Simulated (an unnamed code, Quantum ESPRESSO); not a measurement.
# black arsenene, 1 layer: the energy at a withheld member of a series

Method. Quantum ESPRESSO 7.5, PBE, GBRV ultrasoft. Cell and atoms are first relaxed; each strained cell is then held and the atoms relax in it. A periodic run with 15 Å of vacuum in the starting cell gives the vacuum levels, and bands follow along a path. The series steps biaxial strain. Energies count from the lowest.

| biaxial strain | energy (eV) |
| --- | --- |
| -4 % | 0.1234 |
| -3 % | 0.0672 |
| -2 % | 0.0290 |
| -1 % | 0.0071 |
| 0 % | 0.0000 |
| 1 % | 0.0060 |
| 2 % | 0.0239 |
| 3 % | 0.0522 |

To predict: What is the energy at 4 %?

**Fit.** The rows at 2 % and 3 % give a slope of (0.0522 − (0.0239))/(3 − (2)) = 0.0283, so a straight line gives 0.0805 eV. A parabola through these and the row at 1 % gives 0.0909 eV.

**Check.** 0.0901 eV. The line misses by −0.0096 and the parabola by +0.0008 eV. The parabola does better.

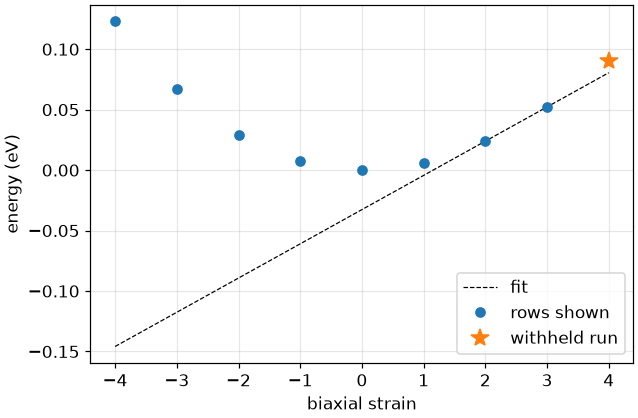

The rows shown, the fit and the withheld run.

**Limits.** Semilocal gaps are too small; the 1×1 cell can't ripple over many cells under compression as a free sheet would. No spin-orbit coupling.

Measured cost of this study's runs, whether or not they are used above (PBE, As, 4 atoms), all on 4 MPI ranks of Intel Xeon Platinum 8259CL at 2.50GHz (Skylake/Cascade Lake), shared host:

| program | run | k-mesh | cutoff | runs | wall time |
| --- | --- | --- | --- | --- | --- |
| Quantum ESPRESSO's pw.x | relaxation of atoms | 8×8×1 | 50 Ry | 9 | 61 s to 6 min each |
| Quantum ESPRESSO's pw.x | SCF | 8×8×1 | 40 Ry | 9 | 38 to 44 s each |
| Quantum ESPRESSO's pp.x | post-processing | – | – | 9 | 1.8 to 2.3 s each |
| Quantum ESPRESSO's pw.x | bands at fixed density | – | 40 Ry | 9 | 48 to 55 s each |

Each time is that of one step. Some steps read the files of earlier runs, which need not all be listed here.
